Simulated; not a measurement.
## Transmission past a defect: (4,0) C nanotube, Mn in place of one C

Wanted: the relaxed defect and the transmission past it, beside the channels of the perfect wire.

Main program and level: unnamed code; DFT PBE, plane waves, PAW; relaxation of a wire's period, in the first sound run; inputs show where later runs differ.

### 1. The structure

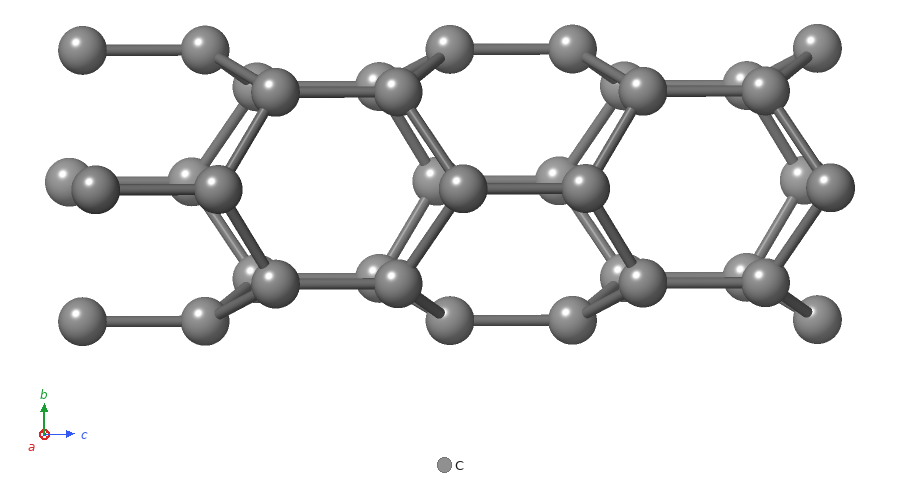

The starting structure, seen from the side, with the c axis across the page (carbon grey). 1×1×2 cells are drawn. Some periodic images of atoms are drawn too.

The cell holds 16 atoms: 16 C. Its edges and angles: a = 9.932 Å, b = 9.932 Å, c = 4.260 Å, α = 90.0°, β = 90.0°, γ = 90.0°. Vacuum lies along a and b. The structure's axis is c.

As a file:

```cif
data_structure
_symmetry_space_group_name_H-M 'P 1'
_symmetry_Int_Tables_number 1
_cell_length_a 9.9320
_cell_length_b 9.9320
_cell_length_c 4.2600
_cell_angle_alpha 90.000
_cell_angle_beta 90.000
_cell_angle_gamma 90.000
_cell_volume 420.23
loop_
_atom_site_label
_atom_site_type_symbol
_atom_site_fract_x
_atom_site_fract_y
_atom_site_fract_z
_atom_site_occupancy
C1 C 0.34233 0.49998 0.00000 1
C2 C 0.49998 0.65763 0.00000 1
C3 C 0.49998 0.34233 0.00000 1
C4 C 0.65763 0.49998 0.00000 1
C5 C 0.34233 0.49998 0.33333 1
C6 C 0.49998 0.65763 0.33333 1
C7 C 0.49998 0.34233 0.33333 1
C8 C 0.65763 0.49998 0.33333 1
C9 C 0.38850 0.61145 0.50000 1
C10 C 0.38850 0.38850 0.50000 1
C11 C 0.61145 0.61145 0.50000 1
C12 C 0.61145 0.38850 0.50000 1
C13 C 0.38850 0.61145 0.83333 1
C14 C 0.38850 0.38850 0.83333 1
C15 C 0.61145 0.61145 0.83333 1
C16 C 0.61145 0.38850 0.83333 1
```

### 2. The relaxed wire

Band widths follow the bond lengths, so the wire is relaxed first. The atoms and the third cell vector are free; the box across stays fixed as vacuum. A Fermi-Dirac smearing is set since the result may be a metal. The pressure printed is a third of the stress's trace over the whole box, vacuum included; only the stress along the axis is relaxed.

input.yaml

```yaml
crystal:
  lattice:
    - [9.932, 0.0, 0.0]
    - [0.0, 9.932, 0.0]
    - [0.0, 0.0, 4.26]
  atoms:
    - { symbol: C, position: [0.342327829, 0.499977252, 0.0] }
    - { symbol: C, position: [0.499977252, 0.657626674, 0.0] }
    - { symbol: C, position: [0.499977252, 0.342327829, 0.0] }
    - { symbol: C, position: [0.657626674, 0.499977252, 0.0] }
    - { symbol: C, position: [0.342327829, 0.499977252, 0.333333333] }
    - { symbol: C, position: [0.499977252, 0.657626674, 0.333333333] }
    - { symbol: C, position: [0.499977252, 0.342327829, 0.333333333] }
    - { symbol: C, position: [0.657626674, 0.499977252, 0.333333333] }
    - { symbol: C, position: [0.388502276, 0.611452227, 0.5] }
    - { symbol: C, position: [0.388502276, 0.388502276, 0.5] }
    - { symbol: C, position: [0.611452227, 0.611452227, 0.5] }
    - { symbol: C, position: [0.611452227, 0.388502276, 0.5] }
    - { symbol: C, position: [0.388502276, 0.611452227, 0.833333333] }
    - { symbol: C, position: [0.388502276, 0.388502276, 0.833333333] }
    - { symbol: C, position: [0.611452227, 0.611452227, 0.833333333] }
    - { symbol: C, position: [0.611452227, 0.388502276, 0.833333333] }
kpoints:
  mp_grid: { grid: [1, 1, 19] }
scf:
  occupations: { method: fermi_dirac, width: 0.05 }
hamiltonian:
  xc: pbe
relax:
  cell: { fix: [a, b, alpha, beta, gamma] }
  max_steps: 60
```

Started as:

```bash
$ dft run input.yaml --threads 16 --pin off --max-ram 61440MiB --backend cuda --events-out ev --progress --plain --runs-dir out --max-vram 78GiB
```

Numbers of over 12 decimals in the logs are rounded to 6 here.

The log of the run:

```text
Engine: dft, aarch64-unknown-linux-gnu
Pseudopotentials: kind: paw
Pseudopotential: C, paw, valence charge 4, recommended cutoff 420 eV (normal), C.paw
Functional definition: PBE
  parameter kappa = 0.804
  parameter beta = 0.066725
  exchange = pbe_x(kappa = kappa, mu = beta*pi^2/3)
  correlation = pbe_c(beta = beta)
device memory: the entry about to start is reckoned to put 11.6 GiB on a device that reports 164.3 GiB free (of which the cap on the GPU budget leaves the run 78.0 GiB)
GPU FFT provider: cuFFT
GPU libraries: cuBLAS 13.8.1, cuFFT 12.4.0, cuSOLVER 12.3.2
GPU matrix products: emulated (plane waves: as basis.precision tells), large ones in fixed point in workspaces of 1.00 GiB
Crystal: 16 atoms, lattice volume = 420.226 Å³
Basis set: ecut = 420 eV, 8195 PW (Γ), exchange–correlation on 144×144×60 points (8 copies of the dense FFT grid, shifted against one another)
Bands: 48, of which v1, the nominal top of the filled ones, is band 32 counted from 1 (31 counted from 0)
Symmetry: 16 space group operations
Space group: P4/mmm (ITA 123), of the structure as read, at distance tolerance 7.5e-5 Å
k-points: 10 of 19
Non-local potential: C, projectors of the file, l = 0: 2, l = 1: 2, l = 2: 1
PAW form: soft (Blöchl's): semilocal exchange-correlation on the pseudo side does not see the compensation charge
PAW one-centre angular grid: C, 110 points (default); XC on 64 Gauss nodes
Initial density: superposition of atomic densities (neutral atoms: chi_scale 0, normalization atom), corrected by the library's trained network
Initial wavefunctions: pseudopotential atomic-orbital guess
GPU buffer pool allocated for 155520 grid points (all kernels)
GPU transforms: local potential and band sums: pruned to the plane-wave sphere, on 72×72×30
Functional: x = pbe(κ = 0.804, μ = 0.219515), c = pbe(β = 0.066725)
SCF iter   1: F=—  HF=-4000.759357 eV  |F-HF|=—  |Δ(HF+E_count)|=         —  Δρ=7.08e-3  dr2=1.08e-1  ethr=1.77e-3  ⟨swp⟩=12.1  Hψ=3260  notcnv=0  defer=55
preconditioner: auto → LDOS  [metal: Δε(μ)=0.043 eV  Ē_g=14.052 eV  σ=0.050 eV  W_gap=0.21  n_scr=54 (ndim 8)  ℏωp=14.5 eV  f_vac=0.637  D(μ)=8.24/eV (n_scr^D=42)  β→1.0]
SCF iter   2: F=—  HF=-4000.778999 eV  |F-HF|=—  |Δ(HF+E_count)|=   1.96e-2  Δρ=1.54e-3  dr2=7.97e-3  ethr=1.68e-4  ⟨swp⟩=3.9  Hψ=994  notcnv=0  defer=86
SCF iter   3: F=—  HF=-4000.781823 eV  |F-HF|=—  |Δ(HF+E_count)|=   2.82e-3  Δρ=4.31e-4  dr2=7.21e-4  ethr=1.25e-5  ⟨swp⟩=2.4  Hψ=808  notcnv=0  defer=86
SCF iter   4: F=—  HF=-4000.782324 eV  |F-HF|=—  |Δ(HF+E_count)|=   5.01e-4  Δρ=1.54e-4  dr2=1.09e-4  ethr=1.13e-6  ⟨swp⟩=2.1  Hψ=761  notcnv=0  defer=86
SCF iter   5: F=—  HF=-4000.782406 eV  |F-HF|=—  |Δ(HF+E_count)|=   8.20e-5  Δρ=4.37e-5  dr2=5.08e-6  ethr=1.71e-7  ⟨swp⟩=2.1  Hψ=729  notcnv=0  defer=86
SCF iter   6: F=—  HF=-4000.782473 eV  |F-HF|=—  |Δ(HF+E_count)|=   6.77e-5  Δρ=9.17e-6  dr2=3.36e-7  ethr=7.94e-9  ⟨swp⟩=2.3  Hψ=826  notcnv=0  defer=86
SCF iter   7: F=-4000.782475 eV  HF=-4000.782474 eV  |F-HF|=1.08e-7  |Δ(HF+E_count)|=   1.02e-6  Δρ=2.31e-6  dr2=2.18e-8  ethr=1.56e-10  ⟨swp⟩=5.0  Hψ=1750  notcnv=0
SCF 1 converged in 7 iterations: F = -4000.782475 eV  dr2 = 2.18e-8
  greatest PAW one-centre occupation: 0.684 electrons in one spin orbital (limit 2), on the C atom at site 15 (counted from 0), in its partial waves of l = 0
relax step   1: F+E_penalty+E_count = -4000.78247460 eV  Δ(F+E_penalty+E_count) = +0.000e0 eV  max|allowed force component| = 2.360e0 eV/Å  Δτ_max = 0.0000 Å  P = +8.733 GPa  Ω = 420.226 Å³  fix = [a, b, alpha, beta, gamma]  reactions: a +11.211, b +11.211 GPa  (7 SCF iters, dr2 threshold 1.00e-7 eV, accepted)
device memory: the entry about to start is reckoned to put 11.5 GiB (of the 11.6 GiB reckoned in all, the device holds 0.1 GiB already) on a device that reports 164.2 GiB free (of which the cap on the GPU budget leaves the run 77.9 GiB)
GPU FFT provider: cuFFT
GPU libraries: cuBLAS 13.8.1, cuFFT 12.4.0, cuSOLVER 12.3.2
GPU matrix products: emulated (plane waves: as basis.precision tells), large ones in fixed point in workspaces of 1.00 GiB
Crystal: 16 atoms, lattice volume = 419.466 Å³
Basis set: ecut = 420 eV, 8187 PW (Γ), exchange–correlation on 144×144×60 points (8 copies of the dense FFT grid, shifted against one another)
Initial density: handed on by an earlier stage of this run
Initial wavefunctions: those handed on with the density
GPU buffer pool allocated for 155520 grid points (all kernels)
GPU transforms: local potential and band sums: pruned to the plane-wave sphere, on 72×72×30
iter 1 solved again at ethr=1.33e-3 eV; its pass at ethr=3.10e-3 eV (dr2=8.49e-1 eV) is discarded
SCF iter   1: F=—  HF=-4002.717993 eV  |F-HF|=—  |Δ(HF+E_count)|=         —  Δρ=1.41e-2  dr2=7.98e-1  ethr=1.33e-3  ⟨swp⟩=2.8  Hψ=2095  notcnv=0
preconditioner: auto → LDOS  [insulator: Δε(μ)=0.211 eV  Ē_g=13.456 eV  σ=0.050 eV  W_gap=0.60  n_scr=54 (ndim 8)  ℏωp=14.5 eV  f_vac=0.624  D(μ)=5.19/eV (n_scr^D=22)  ε∞_Penn≈2.2  β→1.0]
SCF iter   2: F=—  HF=-4002.560836 eV  |F-HF|=—  |Δ(HF+E_count)|=   1.57e-1  Δρ=7.41e-3  dr2=3.24e-1  ethr=1.25e-3  ⟨swp⟩=3.8  Hψ=1268  notcnv=0  defer=8
SCF iter   3: F=—  HF=-4002.484169 eV  |F-HF|=—  |Δ(HF+E_count)|=   7.67e-2  Δρ=1.12e-3  dr2=3.85e-3  ethr=5.06e-4  ⟨swp⟩=3.2  Hψ=852  notcnv=0  defer=53
SCF iter   4: F=—  HF=-4002.485217 eV  |F-HF|=—  |Δ(HF+E_count)|=   1.05e-3  Δρ=2.47e-4  dr2=2.31e-4  ethr=6.01e-6  ⟨swp⟩=2.0  Hψ=812  notcnv=0  defer=71
SCF iter   5: F=—  HF=-4002.485422 eV  |F-HF|=—  |Δ(HF+E_count)|=   2.05e-4  Δρ=7.26e-5  dr2=3.33e-5  ethr=3.62e-7  ⟨swp⟩=2.0  Hψ=806  notcnv=0  defer=71
SCF iter   6: F=—  HF=-4002.485422 eV  |F-HF|=—  |Δ(HF+E_count)|=   5.11e-7  Δρ=1.50e-5  dr2=1.78e-6  ethr=5.21e-8  ⟨swp⟩=2.0  Hψ=697  notcnv=0  defer=71
SCF iter   7: F=-4002.485423 eV  HF=-4002.485423 eV  |F-HF|=1.80e-7  |Δ(HF+E_count)|=   4.14e-7  Δρ=4.56e-6  dr2=6.87e-8  ethr=2.50e-9  ⟨swp⟩=5.0  Hψ=1601  notcnv=0
SCF 2 converged in 7 iterations: F = -4002.485423 eV  dr2 = 6.87e-8
  greatest PAW one-centre occupation: 0.672 electrons in one spin orbital (limit 2), on the C atom at site 15 (counted from 0), in its partial waves of l = 0
relax step   2: F+E_penalty+E_count = -4002.48542298 eV  Δ(F+E_penalty+E_count) = -1.703e0 eV  max|allowed force component| = 1.492e0 eV/Å  Δτ_max = 0.0628 Å  P = +3.198 GPa  Ω = 419.466 Å³  energy of the carried Pulay correction = +8.605e-4 eV  fix = [a, b, alpha, beta, gamma]  reactions: a +5.514, b +5.514 GPa  (7 SCF iters, dr2 threshold 1.60e-6 eV, accepted)
[...]
relax step   5: F+E_penalty+E_count = -4003.14013820 eV  Δ(F+E_penalty+E_count) = -5.167e-4 eV  max|allowed force component| = 1.873e-2 eV/Å  Δτ_max = 0.0008 Å  P = -0.051 GPa  Ω = 415.953 Å³  energy of the carried Pulay correction = +4.858e-3 eV  fix = [a, b, alpha, beta, gamma]  reactions: a -0.039, b -0.039 GPa  (3 SCF iters, dr2 threshold 5.60e-7 eV, accepted)
[...]
relax step   6: F+E_penalty+E_count = -4003.14030298 eV  Δ(F+E_penalty+E_count) = -1.648e-4 eV  max|allowed force component| = 8.779e-3 eV/Å  Δτ_max = 0.0003 Å  P = +0.014 GPa  Ω = 415.825 Å³  energy of the carried Pulay correction = +5.005e-3 eV  fix = [a, b, alpha, beta, gamma]  reactions: a -0.016, b -0.016 GPa  (4 SCF iters, dr2 threshold 2.19e-8 eV, accepted)
[...]
relax step   7: F+E_penalty+E_count = -4003.14021494 eV  Δ(F+E_penalty+E_count) = +8.804e-5 eV  max|allowed force component| = 5.684e-4 eV/Å  Δτ_max = 0.0000 Å  P = -0.018 GPa  Ω = 415.919 Å³  energy of the carried Pulay correction = +4.897e-3 eV  fix = [a, b, alpha, beta, gamma]  reactions: a -0.021, b -0.021 GPa  (4 SCF iters, dr2 threshold 1.43e-8 eV, accepted)
device memory: the entry about to start is reckoned to put 11.6 GiB on a device that reports 164.3 GiB free (of which the cap on the GPU budget leaves the run 78.0 GiB)
GPU FFT provider: cuFFT
GPU libraries: cuBLAS 13.8.1, cuFFT 12.4.0, cuSOLVER 12.3.2
GPU matrix products: emulated (plane waves: as basis.precision tells), large ones in fixed point in workspaces of 1.00 GiB
Initial wavefunctions: pseudopotential atomic-orbital guess (no wavefunctions were taken with the density)
GPU buffer pool allocated for 155520 grid points (all kernels)
GPU transforms: local potential and band sums: pruned to the plane-wave sphere, on 72×72×30
iter 1 solved again at ethr=5.87e-8 eV; its pass at ethr=3.10e-3 eV (dr2=3.76e-5 eV) is discarded
SCF iter   1: F=—  HF=-4003.135658 eV  |F-HF|=—  |Δ(HF+E_count)|=         —  Δρ=4.03e-5  dr2=8.51e-7  ethr=5.87e-8  ⟨swp⟩=10.0  Hψ=5829  notcnv=0
preconditioner: auto → LDOS  [metal: Δε(μ)=0.048 eV  Ē_g=13.360 eV  σ=0.050 eV  W_gap=0.24  n_scr=54 (ndim 8)  ℏωp=14.6 eV  f_vac=0.614  D(μ)=3.06/eV (n_scr^D=8)  β→1.0]
SCF iter   2: F=—  HF=-4003.135670 eV  |F-HF|=—  |Δ(HF+E_count)|=   1.28e-5  Δρ=3.00e-6  dr2=1.76e-8  ethr=1.33e-9  ⟨swp⟩=2.1  Hψ=835  notcnv=0
SCF iter   3: F=—  HF=-4003.135670 eV  |F-HF|=—  |Δ(HF+E_count)|=  3.48e-10  Δρ=5.24e-7  dr2=8.79e-10  ethr=2.76e-11  ⟨swp⟩=3.0  Hψ=919  notcnv=0
SCF iter   4: F=-4003.135670 eV  HF=-4003.135670 eV  |F-HF|=1.73e-11  |Δ(HF+E_count)|=  6.50e-11  Δρ=1.09e-7  dr2=3.63e-11  ethr=1.00e-12  ⟨swp⟩=16.6  Hψ=2858  notcnv=0
SCF 8 converged in 4 iterations: F = -4003.135670 eV  dr2 = 3.63e-11
relax step   8: F+E_penalty+E_count = -4003.13567042 eV  Δ(F+E_penalty+E_count) = +4.545e-3 eV  max|allowed force component| = 7.836e-4 eV/Å  Δτ_max = 0.0000 Å  P = -0.025 GPa  Ω = 415.919 Å³  fix = [a, b, alpha, beta, gamma]  reactions: a -0.014, b -0.014 GPa  stress off target by 4.51e-2 GPa on what of the cell is left free  SCF on the basis re-selected at this cell (its energy is not comparable with the rows above)  (4 SCF iters)
basis re-selected at this cell: Δ(F+E_penalty+E_count) = +4.545e-3 eV, ΔP = -0.006 GPa vs the last step (what re-selecting the basis moved, of the pressure what is left beyond the Pulay correction that the steps carried, after the strain that the cell walked since its last selection, with what the two solves' SCF thresholds leave and, on support functions, any second-order correction that the steps lacked; it is no m [...]
SCF converged after 4 iterations
Free energy (F): -4003.135670 eV
Harris-Foulkes:  -4003.135670 eV  (|F-HF|=1.73e-11)
Internal energy: -4003.113420 eV  (E = F + TS)
E sigma→0 (E₀):  -4003.124545 eV
Entropy (-TS):   -0.022251 eV (-1.391 meV/atom)
Fermi energy:    -1.685233 eV
--- Per-component energies (eV) ---
  E_band       = -619.658670
  E_kinetic    = 1442.455149
  E_local      = -12735.136547  (includes V_loc(G=0)·N_el)
  E_nonlocal   = 435.012854
  E_hartree    = 5644.021377
  E_xc         = -762.451281
  E_vxc        = -943.685852  (∫ρ·V_xc dr)
  E_paw        = -1587.503422  (= ΣΔE_a)
  E_vpaw       = -106.347215  (= ΣTr[D̂ρ^β])
  E_aug_tail   = 0.000119  (compensation charges beyond the density's cutoff)
  E_ewald      = 3560.488331
  E_smearing   = -0.022251  (= −TS)
  E_closure    = -0.000000  (closes the sum)
  Σ components = -4003.135670   (vs F -4003.135670, Δ=0.00e0)
--- Forces (eV/Å), atoms counted from 1 ---
  atom   1  C     -0.00018964     0.00000000     0.00078363
  atom   2  C     -0.00000000     0.00018964     0.00078363
  atom   3  C     -0.00000000    -0.00018964     0.00078363
  atom   4  C      0.00018964     0.00000000     0.00078363
  atom   5  C     -0.00018964     0.00000000    -0.00078363
  atom   6  C     -0.00000000     0.00018964    -0.00078363
  atom   7  C     -0.00000000    -0.00018964    -0.00078363
  atom   8  C      0.00018964     0.00000000    -0.00078363
  atom   9  C      0.00008233    -0.00008233     0.00028481
  atom  10  C      0.00008233     0.00008233     0.00028481
  atom  11  C     -0.00008233    -0.00008233     0.00028481
  atom  12  C     -0.00008233     0.00008233     0.00028481
  atom  13  C      0.00008233    -0.00008233    -0.00028481
  atom  14  C      0.00008233     0.00008233    -0.00028481
  atom  15  C     -0.00008233    -0.00008233    -0.00028481
  atom  16  C     -0.00008233     0.00008233    -0.00028481
  max |Σ_I F_I| component: 1.63e-19 eV/Å
--- Stress (GPa, compression-positive) ---
       -0.014236       0.000000       0.000000
        0.000000      -0.014236       0.000000
        0.000000       0.000000      -0.045065
  P = ⅓ Tr σ = -0.0245 GPa (-0.245 kbar)
--- Band table (eV; the first three rows and the last of 10) ---
  k-point 0: bands = [... 28 lower, -2.8616, -2.4062, -2.3898, -1.0474, -1.0474, -0.7565, -0.7565, 2.7775, ... 12 higher]
  k-point 1: bands = [... 28 lower, -2.6399, -2.3965, -2.3804, -1.3170, -1.3170, -0.4994, -0.4994, 2.7334, ... 12 higher]
  k-point 2: bands = [... 28 lower, -2.3683, -2.3526, -2.3075, -1.7018, -1.7018, -0.1501, -0.1501, 2.6048, ... 12 higher]
  k-point 9: bands = [... 28 lower, -4.2284, -4.2284, -1.9931, -1.9846, -0.0065, 0.3530, 1.8449, 1.8942, ... 12 higher]
--- Relaxed structure (7 steps of the walk, 7 accepted, 1 SCFs on fresh bases) ---
  F+E_penalty+E_count = -4003.13567042 eV   max|allowed force component| = 7.836e-4 eV/Å   (the final SCF, on the basis selected at the relaxed cell)
  cell:  # Å, volume = 415.9194 Å³
    - [9.932, 0.0, 0.0]
    - [0.0, 9.932, 0.0]
    - [0.0, 0.0, 4.216341]
  atoms:
    - { symbol: C, position: [0.330193, 0.499977251625, 0.00206698] }
    - { symbol: C, position: [0.499977251625, 0.669762, 0.00206698] }
    - { symbol: C, position: [0.499977251625, 0.330193, 0.00206698] }
    - { symbol: C, position: [0.669762, 0.499977251625, 0.00206698] }
    - { symbol: C, position: [0.330193, 0.499977251625, 0.331266] }
    - { symbol: C, position: [0.499977251625, 0.669762, 0.331266] }
    - { symbol: C, position: [0.499977251625, 0.330193, 0.331266] }
    - { symbol: C, position: [0.669762, 0.499977251625, 0.331266] }
    - { symbol: C, position: [0.379906, 0.620048, 0.502108] }
    - { symbol: C, position: [0.379906, 0.379906, 0.502108] }
    - { symbol: C, position: [0.620048, 0.620048, 0.502108] }
    - { symbol: C, position: [0.620048, 0.379906, 0.502108] }
    - { symbol: C, position: [0.379906, 0.620048, 0.831226] }
    - { symbol: C, position: [0.379906, 0.379906, 0.831226] }
    - { symbol: C, position: [0.620048, 0.620048, 0.831226] }
    - { symbol: C, position: [0.620048, 0.379906, 0.831226] }
```

Run time: 3.2 s. Hardware: 1 × NVIDIA GB200 with 16 threads of Arm Neoverse V2, shared host; peak memory 1.1 GiB; 13 s of CPU time.

Step by step:

```csv
step,energy less that of the first step (eV),largest force component (eV/Å),pressure (GPa),volume (Å³)
1,0.0000,2.3600,8.73,420.23
2,-1.7029,1.4922,3.20,419.47
3,-2.3287,0.2345,0.39,412.63
4,-2.3571,0.0946,-0.05,415.83
5,-2.3577,0.0187,-0.05,415.95
6,-2.3578,0.0088,0.01,415.82
7,-2.3577,0.0006,-0.02,415.92
8*,-2.3532,0.0008,-0.02,415.92
```

Relaxation steps marked * repeat the geometry before them on a plane-wave basis chosen anew for their cell, so energy and pressure can jump there.

The run keeps the 16 symmetry operations that it works with, so distortions that break them were not tested.

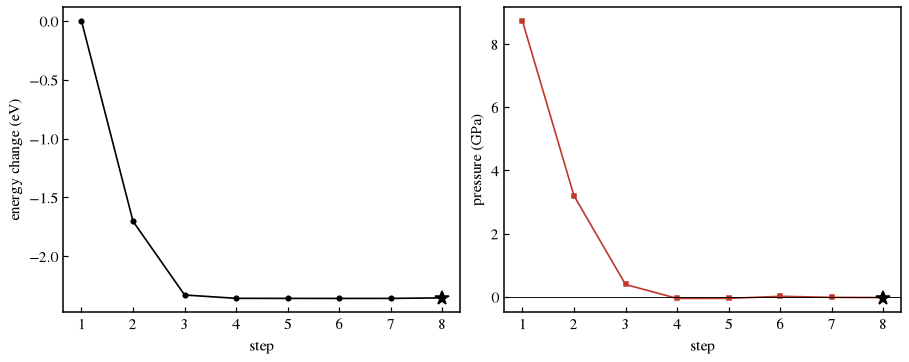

Energy and pressure along the relaxation. Stars mark steps on a basis chosen anew.

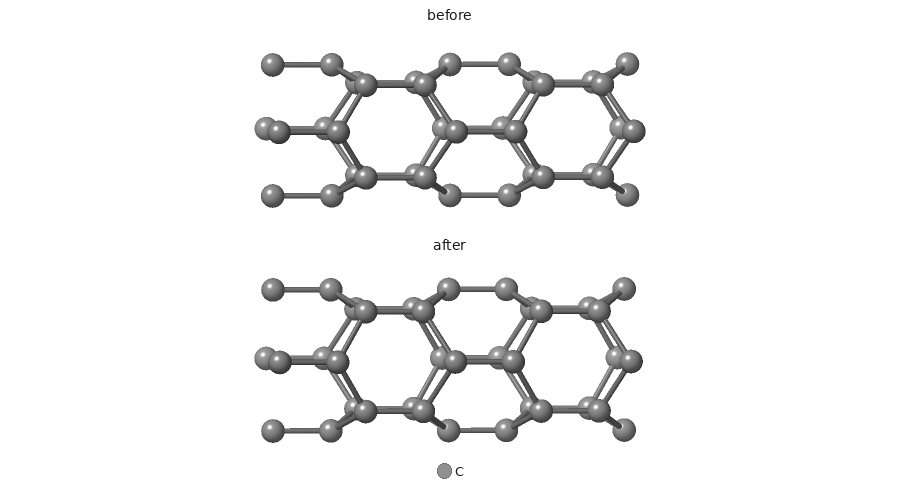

The structure before and after the relaxation, drawn at the same scale.

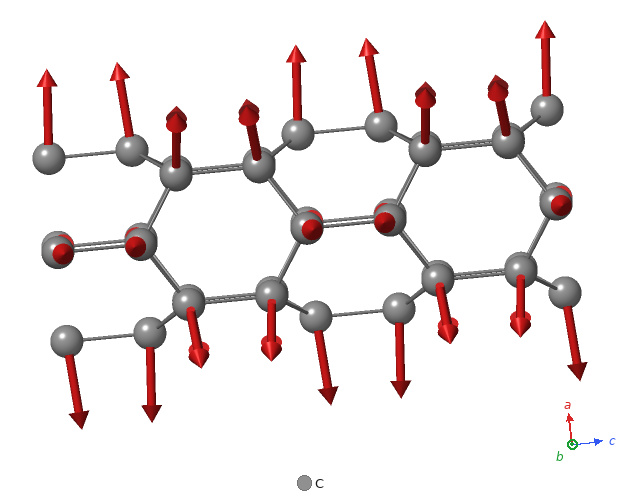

Displacements in the relaxation, exaggerated, measured against the changing cell; the longest in the cell stands for 0.12 Å. 1×1×2 cells are drawn. Some periodic images of atoms are drawn too.

```csv
cell as run,before,after,change
c (Å),4.260,4.216,-1.0 %
```

The atoms that moved most (Å, along periodic axes as changes of fractional coordinates times the final cell, across vacuum about the mean position):

```csv
atom,dx,dy,dz,length
C15,0.085,0.085,-0.009,0.121
C11,0.085,0.085,0.009,0.121
C16,0.085,-0.085,-0.009,0.121
C13,-0.085,0.085,-0.009,0.121
C12,0.085,-0.085,0.009,0.121
C9,-0.085,0.085,0.009,0.121
C14,-0.085,-0.085,-0.009,0.121
C10,-0.085,-0.085,0.009,0.121
```

Numbers from this step:

- energy at zero smearing: -4003.1245 eV
- cell length along the wire: 4.216 Å

The cell's length comes to 4.216 Å with spin left out.

[end of part 1 of 4]

[Logs are printed without paths, hosts, clocks, repeated set-up lines and the standing remarks that a program may print on its own settings, such as how far it seeks lower states.]

[Hosts, paths, dates, database ids (printed as entryN), source tags and the programs' standing remarks are cut or masked in the printed files.]
